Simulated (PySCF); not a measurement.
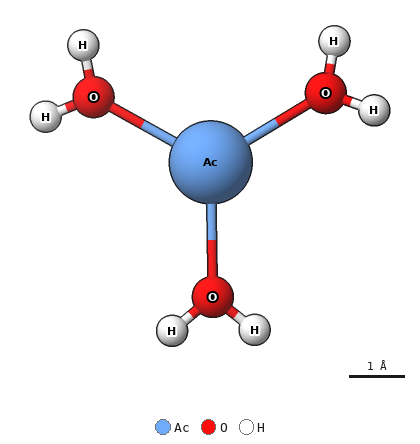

Figure 1. The structure (ball-and-stick view, seen on its broad side). Sticks mark near contacts. Bond lengths as drawn: Ac–O 2.48 Å and H–O 0.98 Å.

**AcH₆O₃ (charge +3): single-point calculation**

System: AcH₆O₃, charge +3.
Method: RKS PBE0, Ac Stuttgart RSC 1997 with ECP60, O def2-SVP, H def2-SVP; non-relativistic Hamiltonian with a scalar-relativistic core potential; density fitting (PySCF 2.14.0).

It belongs to a series of runs on one base structure; here: finer grid at the relaxed geometry.

**Input file**
```python
mol = gto.M(atom='''
Ac     0.00000    -0.00000     0.00000
O      2.48164     0.00001    -0.00000
H      3.09715    -0.74775     0.17623
H      3.09714     0.74778    -0.17623
O     -1.24083     2.14916     0.00000
H     -0.90100     3.05609     0.17623
H     -2.19617     2.30831    -0.17623
O     -1.24081    -2.14917    -0.00000
H     -2.19615    -2.30833     0.17623
H     -0.90097    -3.05609    -0.17623''',
    basis={'Ac': 'Stuttgart RSC 1997', 'O': 'def2-SVP', 'H': 'def2-SVP'},
    ecp={'Ac': 'Stuttgart RSC 1997'},
    charge=3, spin=0)
mf = dft.RKS(mol, xc='PBE0')
mf.grids.atom_grid = (75, 302)  # f atoms: at least (60, 302), unpruned
mf = mf.density_fit()  # Ac AutoAux, O def2-universal-JKFIT, H def2-universal-JKFIT
mf.conv_tol = 1e-09; mf.max_cycle = 55
mf.kernel(dm0)
```

The script is an equivalent of the set-up of the self-consistent field. The run itself was carried out by a driver, which started from the orbitals of the step before it where there was one and computed the further properties.

Command:
```bash
OMP_NUM_THREADS=4 python <driver script>
```

**What the program printed**
```
init E= -603.470050212763
  HOMO = -0.890707133846033  LUMO = -0.574175570592725  gap/eV = 8.61326
cycle= 1 E= -603.470050256345  delta_E= -4.36e-08  |g|= 3.58e-05  |ddm|= 0.05
  HOMO = -0.890705078369264  LUMO = -0.574177795873169  gap/eV = 8.61315
cycle= 2 E= -603.470050256385  delta_E= -3.97e-11  |g|= 2.04e-05  |ddm|= 0.000139
  HOMO = -0.890708408960303  LUMO = -0.574176482349348  gap/eV = 8.61327
Extra cycle  E= -603.470050256347  delta_E= 3.73e-11  |g|= 2.31e-05  |ddm|= 0.000238
converged SCF energy = -603.470050256347
```

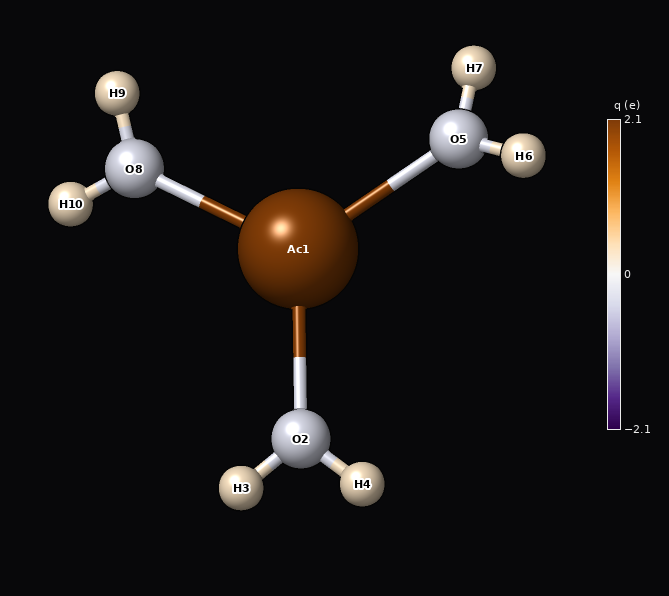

Figure 2. Mulliken charges, as the colour of each atom (ball-and-stick view, seen at a tilt; atoms are numbered from 1 in the order of the input). By element: Ac +2.05, O −0.33 and H +0.32 e.

**Results in brief**

```json
{"quantity": "outcome", "value": "converged"}
{"quantity": "total energy", "value": "−603.470050 hartree"}
{"quantity": "HOMO", "value": "−24.24 eV"}
{"quantity": "LUMO", "value": "−15.62 eV"}
{"quantity": "largest force (length of the vector)", "value": "0.004 eV/Å"}
{"quantity": "hardware", "value": "4 threads of Arm Neoverse V1, 24 GiB of memory available, shared host"}
{"quantity": "wall time", "value": "31 s (CPU time 2.1 min)"}
{"quantity": "peak memory", "value": "3.7 GiB"}
```
